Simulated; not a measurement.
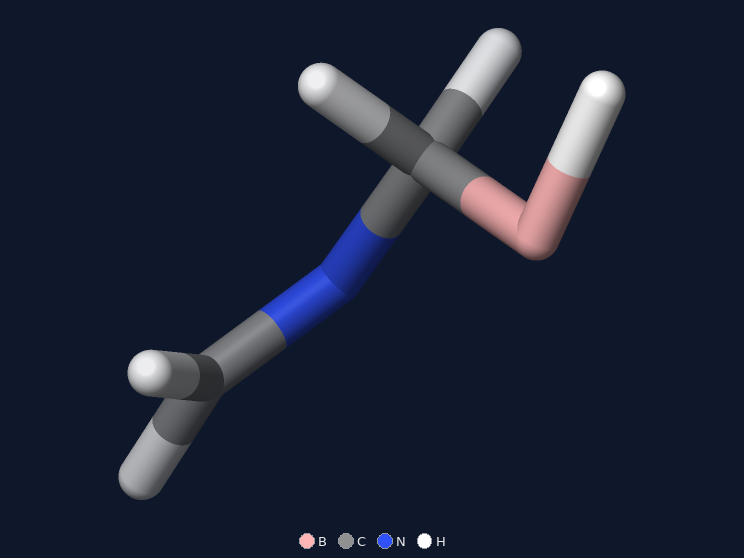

The picture shows a molecular structure as a stick model. Every bond is drawn as one stick, whatever its order.

State: charge −1, singlet. The computed structure is the end point of a PBE0-D4/def2-TZVPD optimisation. No frequency run is at hand to confirm it as a minimum.

Question: Which formula does it have?

Answer: C₂H₅BN⁻, 9 atoms: 2 carbon, 5 hydrogen, 1 boron and 1 nitrogen.

Question: What is the point group of this geometry?

Answer: C1.

Question: How many atoms are distinct by symmetry?

Answer: 9: 1 B, 1 C, 1 N, 1 C, 1 H, 1 H, 1 H, 1 H, 1 H.

Question: How many bonds of each kind are drawn?

Answer: 4 C–H, 2 C–N, 1 C–B, 1 B–H. Sticks follow a distance rule.

The PBE0-D4/def2-TZVPD run behind this (9 atoms in its input) needed 73 s (wall time) on 2 threads of Arm Neoverse V1. The host was shared, and the program was a development build.
